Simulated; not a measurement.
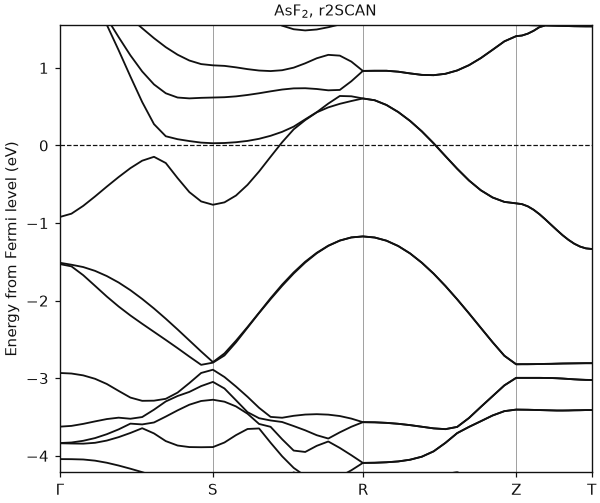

Band structure. Energies are counted from the Fermi level.

Calculation on AsF₂, space group Cmcm, 6 atoms in the cell.

Level of theory: DFT with r2SCAN, PAW plane waves, no spin polarisation, 10×5×10 k mesh, 500 eV cutoff.

Question: Does this material conduct, going by its bands?

Answer: A metal: 2 bands cross the Fermi level along this path.

Question: Which levels at T lie nearest to the Fermi level?

Answer: At T the nearest levels lie 1.33 eV below and 1.53 eV above the Fermi level.

The structure was built from a prototype or by substitution, so it need not be a known phase. The atoms aren't at rest in this cell (largest force 2.3 eV/Å), so the relaxed material can differ. The cell is at −12 GPa in this functional.

Cost: the run behind this (6 atoms in its input) took 2.3 min of wall time on one thread (processor not recorded). The program was a development build.
